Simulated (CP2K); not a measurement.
**CH7BSi (BH2(CH2SiH3)): MNDO**

Aim: the vertical singlet–triplet gap of CH7BSi (BH2(CH2SiH3)) at MNDO, from 2 runs. 

The calculation is run with CP2K 2026.2.

2 further runs of the same task are left out: 1 that didn't finish, 1 set aside as unsound or not needed.

## 1. The structure to begin with

CH7BSi: 10 atoms, total charge 0, spin state singlet. SMILES: `[H]B([H])C[SiH3]`. The coordinates come from a GFN2-xTB relaxation.

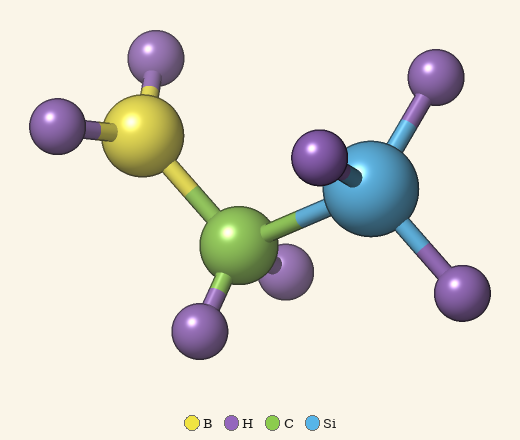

The structure, seen from a chosen angle (boron yellow, hydrogen purple, carbon green, silicon blue).

## 2. A single-point energy at MNDO

The input, calc.inp:

```
&GLOBAL
    PROJECT_NAME calc
    RUN_TYPE ENERGY
    PRINT_LEVEL MEDIUM
&END GLOBAL

&FORCE_EVAL
    METHOD QS
    &DFT
        &QS
            METHOD MNDO
            EPS_DEFAULT 1.0E-10
            &SE
                &COULOMB
                    CUTOFF [angstrom] 50
                    RC_RANGE [angstrom] 0
                &END COULOMB
                &EXCHANGE
                    CUTOFF [angstrom] 50
                    RC_RANGE [angstrom] 0
                &END EXCHANGE
            &END SE
        &END QS
        &POISSON
            PERIODIC NONE
            POISSON_SOLVER ANALYTIC
        &END POISSON
        &SCF
            SCF_GUESS ATOMIC
            EPS_SCF 1.0E-07
            MAX_SCF 80
            ADDED_MOS 8
            &DIAGONALIZATION
                ALGORITHM STANDARD
            &END DIAGONALIZATION
            &MIXING
                METHOD DIRECT_P_MIXING
                ALPHA 0.4
            &END MIXING
        &END SCF
        &PRINT
            &MOMENTS
                PERIODIC F
                REFERENCE COM
                MAX_MOMENT 1
            &END MOMENTS
            &MO ON
                ENERGIES T
                OCCUPATION_NUMBERS T
                NDIGITS 6
                &EACH
                    QS_SCF 0
                &END EACH
                ADD_LAST NUMERIC
            &END MO
            &HIRSHFELD OFF
            &END HIRSHFELD
        &END PRINT
    &END DFT
    &SUBSYS
        &CELL
            ABC 19.2 20.2 19.1
            PERIODIC NONE
        &END CELL
        &COORD
            UNIT bohr
            B      1.3616611     2.2701847    -1.2338211
            H      3.5630030     2.2894977    -1.0033501
            H      0.2540737     4.1856111    -1.1691169
            C     -0.0713372    -0.2547918    -1.5117242
            Si    -0.8959003    -1.4066743     1.8233211
            H     -1.8561646    -0.1059191    -2.5270930
            H      1.0305243    -1.7595996    -2.3841730
            H      1.3932006    -1.8296328     3.3202866
            H     -2.5180601     0.4169681     3.1283849
            H     -2.2610006    -3.8056439     1.5573233
        &END COORD
        &TOPOLOGY
            &CENTER_COORDINATES
            &END CENTER_COORDINATES
        &END TOPOLOGY
    &END SUBSYS
&END FORCE_EVAL
```

Launch:

```console
$ OMP_NUM_THREADS=1 cp2k.psmp -i calc.inp > calc.out 2>&1
```

The log of the run:

```text
CP2K| version string:                                       CP2K version 2026.2
[...]
 GLOBAL| Method name                                                        CP2K
[...]
 GLOBAL| Run type                                                         ENERGY
[...]
                             - Atoms:                                         10
[...]
                             - Spherical basis functions:                     19
[...]
 Number of electrons:                                                         18
[...]
     1 P_Mix/Diag. 0.40E+00    0.0     0.75334160        -9.0415969490 -9.04E+00
[...]
    19 DIIS/Diag.  0.41E-07    0.0     0.00000005       -14.1527715905 -2.13E-14
  *** SCF run converged in    19 steps ***
  Core-core repulsion energy [eV]:                            820.63968376674961
  Core Hamiltonian energy [eV]:                              -530.31059038309718
  Two-electron integral energy [eV]:                        -1350.89118753568982
  Electronic energy [eV]:                                   -1205.75618415094209
  Total energy [eV]:                                         -385.11650038419236
  Atomic reference energy [eV]:                               384.81063921201212
  Heat of formation [kcal/mol]:                                -7.05332674981738
[...]
 SE_DIPOLE| Moment [Debye]          0.45263573       0.77113499      -0.24572385
 SE_DIPOLE| Derivative [a.u.]       0.00000000       0.00000000       0.00000000
 ENERGY| Total FORCE_EVAL ( QS ) energy [hartree]            -14.152771590534254
[...]
```

Run time: 0.22 s. Hardware: 1 thread of Arm Neoverse V2, shared host.

## 3. The triplet, same level

The input, run.inp:

```
&GLOBAL
  PROJECT run
  RUN_TYPE ENERGY
  PRINT_LEVEL MEDIUM
&END GLOBAL
&FORCE_EVAL
  METHOD QS
  &DFT
    MULTIPLICITY 3
    SPIN_POLARIZED T
    &QS
      METHOD MNDO
      EPS_DEFAULT 1.0E-10
      &SE
        &COULOMB
          CUTOFF [angstrom] 50
          RC_RANGE [angstrom] 0
        &END COULOMB
        &EXCHANGE
          CUTOFF [angstrom] 50
          RC_RANGE [angstrom] 0
        &END EXCHANGE
      &END SE
    &END QS
    &POISSON
      PERIODIC NONE
      POISSON_SOLVER ANALYTIC
    &END POISSON
    &SCF
      SCF_GUESS ATOMIC
      EPS_SCF 1.0E-07
      MAX_SCF 30
      &OT
        MINIMIZER DIIS
        PRECONDITIONER FULL_ALL
      &END OT
      &OUTER_SCF
        EPS_SCF 1.0E-07
        MAX_SCF 10
      &END OUTER_SCF
    &END SCF
    &PRINT
      &MOMENTS
        PERIODIC F
        REFERENCE COM
        MAX_MOMENT 1
      &END MOMENTS
      &MO_CUBES
        NLUMO 1
        NHOMO -1
        WRITE_CUBE F
      &END MO_CUBES
      &HIRSHFELD OFF
      &END HIRSHFELD
    &END PRINT
  &END DFT
  &SUBSYS
    &CELL
      ABC 19.2 20.2 19.1
      PERIODIC NONE
    &END CELL
    &COORD
      UNIT bohr
      B      1.3616611     2.2701847    -1.2338211
      H      3.5630030     2.2894977    -1.0033501
      H      0.2540737     4.1856111    -1.1691169
      C     -0.0713372    -0.2547918    -1.5117242
      Si    -0.8959003    -1.4066743     1.8233211
      H     -1.8561646    -0.1059191    -2.5270930
      H      1.0305243    -1.7595996    -2.3841730
      H      1.3932006    -1.8296328     3.3202866
      H     -2.5180601     0.4169681     3.1283849
      H     -2.2610006    -3.8056439     1.5573233
    &END COORD
    &TOPOLOGY
      &CENTER_COORDINATES
      &END CENTER_COORDINATES
    &END TOPOLOGY
  &END SUBSYS
&END FORCE_EVAL
```

Launch:

```console
$ OMP_NUM_THREADS=1 cp2k.psmp -i run.inp -o run.out
```

The log of the run:

```text
CP2K| version string:                                       CP2K version 2026.2
[...]
 GLOBAL| Method name                                                        CP2K
[...]
 GLOBAL| Run type                                                         ENERGY
[...]
                             - Atoms:                                         10
[...]
                             - Spherical basis functions:                     19
[...]
 Number of electrons:                                                         10
[...]
     1 OT DIIS     0.15E+00    0.0     0.18355187       -10.1427483406 -1.01E+01
[...]
    19 OT DIIS     0.15E+00    0.0     0.00000006       -13.9736174492 -5.99E-12
  *** SCF run converged in    19 steps ***
  Core-core repulsion energy [eV]:                            820.63968376674961
  Core Hamiltonian energy [eV]:                              -526.06753421544363
  Two-electron integral energy [eV]:                        -1349.62723565491569
  Electronic energy [eV]:                                   -1200.88115204290148
  Total energy [eV]:                                         -380.24146827615186
  Atomic reference energy [eV]:                               384.81063921201212
  Heat of formation [kcal/mol]:                               105.36759326678236
[...]
 SE_DIPOLE| Moment [Debye]         -0.04665919       0.03041622       1.29079962
 SE_DIPOLE| Derivative [a.u.]       0.00000000       0.00000000       0.00000000
 *** WARNING in qs_scf_post_se.F:140 :: Printing of MO cube files not ***
 *** implemented for Semi-Empirical method.                           ***
 ENERGY| Total FORCE_EVAL ( QS ) energy [hartree]            -13.973617449247687
[...]
```

Run time: 0.76 s. Hardware: 1 thread of Arm Neoverse V2, shared host.

## 4. What came out

Level: MNDO.

| quantity | value |
| --- | --- |
| singlet: total energy | -14.15277 Eh |
| singlet: dipole moment | 0.93 D |
| singlet: HOMO energy | -11.21 eV |
| singlet: LUMO energy | 0.98 eV |
| singlet: HOMO–LUMO gap | 12.20 eV |
| singlet: heat of formation | -7.1 kcal/mol |
| triplet: total energy | -13.97362 Eh |
| triplet: dipole moment | 1.29 D |
| triplet: heat of formation | 105.4 kcal/mol |
| vertical energy of the triplet above the singlet | 4.875 eV |

In words: At this shape the triplet lies 4.88 eV (112 kcal/mol) above the singlet.
